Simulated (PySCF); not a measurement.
**Run report: C5H10NPSi, NMR shielding calculation**

System: C5H10NPSi.
Method: GIAO PBE0/pcSseg-1 NMR shielding, non-relativistic, gas phase (PySCF 2.14.0).

The geometry comes from this level: GFN2-xTB, NEB image 0 of 0 to 8. It belongs to a series of runs on one base structure; here: NEB image 0 of 0 to 8. Figures and captions count atoms from 1; the log counts them from 0 in places.

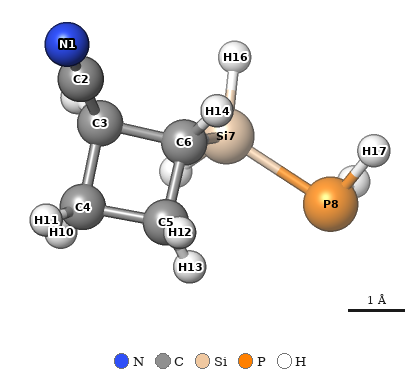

Fig. 1: The structure as given in the input (ball-and-stick view, seen at a tilt; atoms are numbered from 1 in the order of the input).

Input file:
```
{"job": {"kind": "nmr", "xc": "PBE0", "basis": "pcSseg-1", "pop": false}, "charge": 0, "multiplicity": 1}
N     -2.153000     3.094500     0.226200
C     -1.737100     2.081600    -0.107000
C     -1.197100     0.806800    -0.478900
C     -1.908700    -0.379300     0.205700
C     -0.720200    -0.534100     1.161500
C      0.091600     0.455300     0.305500
Si     1.440800    -0.353300    -0.763600
P      2.812700    -1.424800     0.640900
H     -1.124500     0.753200    -1.567400
H     -2.038300    -1.224600    -0.466800
H     -2.864400    -0.141300     0.669800
H     -0.930400    -0.162400     2.163400
H     -0.307200    -1.539800     1.242300
H      0.489300     1.301400     0.870300
H      0.832500    -1.373200    -1.628800
H      2.053400     0.673200    -1.617600
H      3.506800    -0.295900     1.038800
H      3.745200    -1.731100    -0.332500
```

The first line tells a small driver script what to run in PySCF; the rest is the geometry in Å.

Machine: 1 CPU thread, shared host.

Launch command:
```bash
OMP_NUM_THREADS=1 python <driver script> task.json out
```

Log:
```
coarse grid: 15944 points
cycle   1  E = -881.3928490170  dE =  9.375e-01  |g| = 4.598e-01  |ddm| = 3.933e+00
cycle   2  E = -881.2762807440  dE =  1.166e-01  |g| = 8.750e-01  |ddm| = 1.183e+00
cycle   3  E = -881.4428779426  dE = -1.666e-01  |g| = 1.363e-01  |ddm| = 7.598e-01
cycle   4  E = -881.4467371194  dE = -3.859e-03  |g| = 5.188e-02  |ddm| = 1.521e-01
cycle   5  E = -881.4473539512  dE = -6.168e-04  |g| = 1.000e-02  |ddm| = 5.578e-02
cycle   6  E = -881.4473770117  dE = -2.306e-05  |g| = 2.690e-03  |ddm| = 1.281e-02
cycle   7  E = -881.4473787127  dE = -1.701e-06  |g| = 7.000e-04  |ddm| = 3.992e-03
final grid: 144608 points
cycle   8  E = -881.4948003401  dE = -3.623e-05  |g| = 7.380e-03  |ddm| = 3.559e-02
cycle   9  E = -881.4947925335  dE =  7.807e-06  |g| = 9.331e-03  |ddm| = 1.613e-02
cycle  10  E = -881.4948143099  dE = -2.178e-05  |g| = 7.904e-04  |ddm| = 9.010e-03
cycle  11  E = -881.4948144271  dE = -1.172e-07  |g| = 3.721e-04  |ddm| = 1.054e-03
cycle  12  E = -881.4948144521  dE = -2.502e-08  |g| = 1.577e-04  |ddm| = 3.473e-04
cycle  13  E = -881.4948144573  dE = -5.177e-09  |g| = 3.685e-05  |ddm| = 1.344e-04
cycle  14  E = -881.4948144576  dE = -3.017e-10  |g| = 8.348e-06  |ddm| = 4.167e-05
```

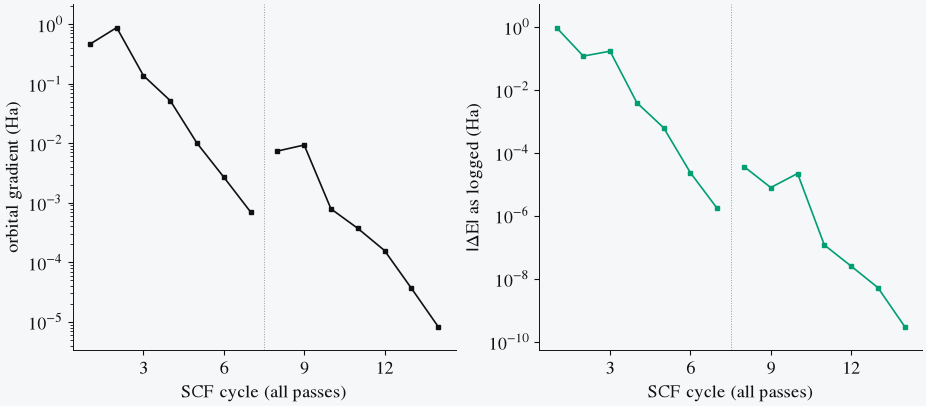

Fig. 2: Convergence of the self-consistent field: orbital gradient and size of the energy change against the SCF cycle. The dotted line marks the change from a coarse to the final integration grid. The first 7 cycles use a coarse grid, the final grid takes over at cycle 8, and the field converges after 14 cycles in all.

```
converged SCF energy = -881.4948144576

GIAO shielding tensors (ppm)
atom      isotropic    diamagn.    paramagn.     s11        s22        s33       span
  0 N      -33.075     340.463    -373.537   -194.349   -177.935    273.059    467.408
  1 C       58.329     259.744    -201.416    -64.333    -56.711    296.029    360.362
  2 C      164.012     249.997     -85.985    154.496    162.064    175.475     20.980
  3 C      161.973     249.747     -87.775    144.872    159.930    181.117     36.245
  4 C      165.352     248.785     -83.432    152.431    160.130    183.495     31.063
  5 C      164.059     251.253     -87.195    146.597    160.782    184.798     38.201
  6 Si     388.141     880.922    -492.781    342.103    380.242    442.078     99.975
  7 P      634.257     967.095    -332.839    563.621    618.342    720.807    157.186
  8 H       29.257      30.043      -0.787     24.245     29.549     33.976      9.731
  9 H       29.166      30.240      -1.074     25.854     27.250     34.395      8.542
 10 H       29.391      29.651      -0.260     25.821     26.794     35.559      9.738
 11 H       28.956      30.815      -1.858     25.663     27.012     34.194      8.530
 12 H       29.582      30.835      -1.253     24.873     29.230     34.644      9.771
 13 H       29.674      33.186      -3.511     25.660     29.763     33.600      7.940
 14 H       27.471      30.033      -2.561     23.840     26.706     31.869      8.029
 15 H       26.967      29.860      -2.894     22.756     25.695     32.449      9.693
 16 H       30.747      29.814       0.934     25.009     27.936     39.297     14.289
 17 H       30.704      28.724       1.979     25.149     26.974     39.989     14.840
```

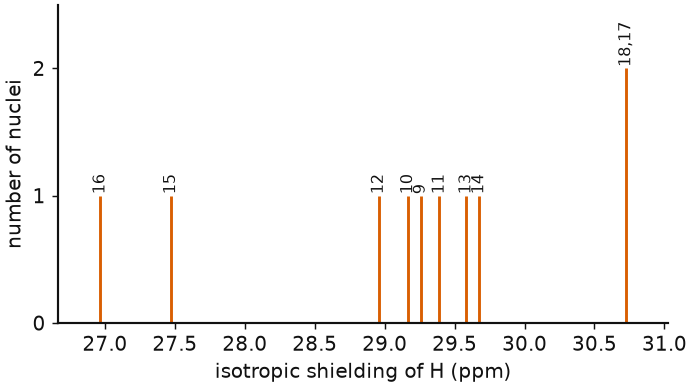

Fig. 3: Isotropic shieldings of the hydrogen nuclei in this fixed geometry, labelled by atom number; shielding grows to the right, so chemical shift grows to the left. The least shielded is H16 (27.0 ppm), the most shielded H17 (30.7 ppm).

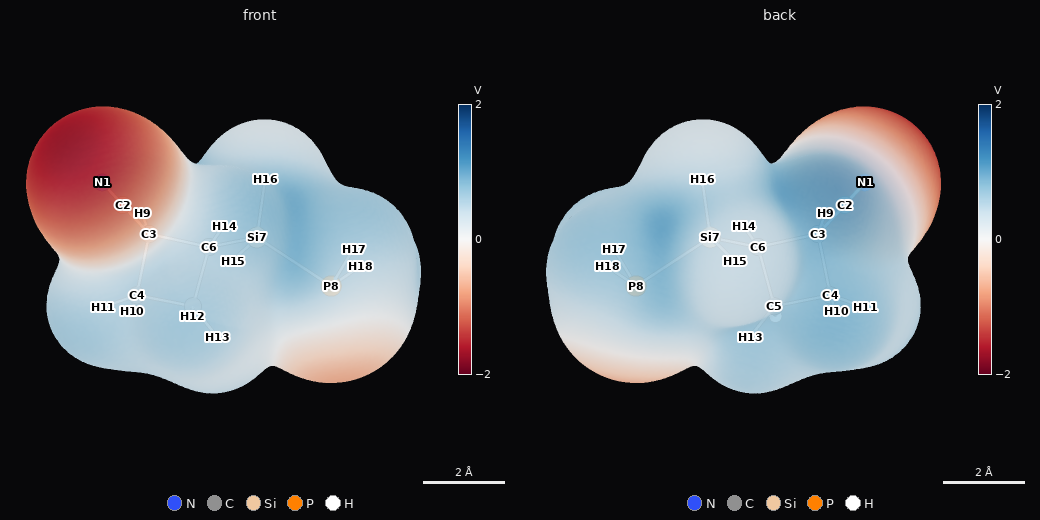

Fig. 4: The electrostatic potential painted on the density surface at 0.001 e/bohr³, seen at a tilt and from behind; red is negative and blue positive. A positive charge is drawn to the negative regions and a negative charge to the positive ones. Its dipole moment is 3.57 D.

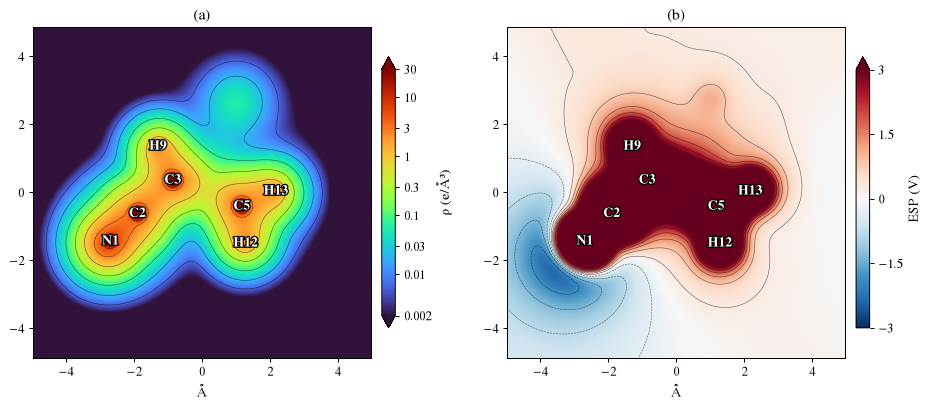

Fig. 5: (a) total electron density; (b) molecular electrostatic potential on the plane of atoms H12, C5 and H13. C–N (1.14 Å): ρ is about 3.6 e/Å³ halfway. C–H (1.09 Å): ρ is about 2 e/Å³ halfway.

Key numbers:

- outcome: converged
- total energy: −881.494814 hartree
- HOMO: −7.80 eV
- LUMO: −0.05 eV
- dipole moment: 3.57 D
- isotropic shielding, N: −33.1 ppm
- isotropic shielding, C: 58.3 to 165.4 ppm
- isotropic shielding, Si: 388.1 ppm
- isotropic shielding, P: 634.3 ppm
- isotropic shielding, H: 27.0 to 30.7 ppm
- wall time: 96 s
- peak memory: 0.91 GiB

Hardware: one thread of Intel Xeon at 2.5 GHz. The machine was shared with other jobs.
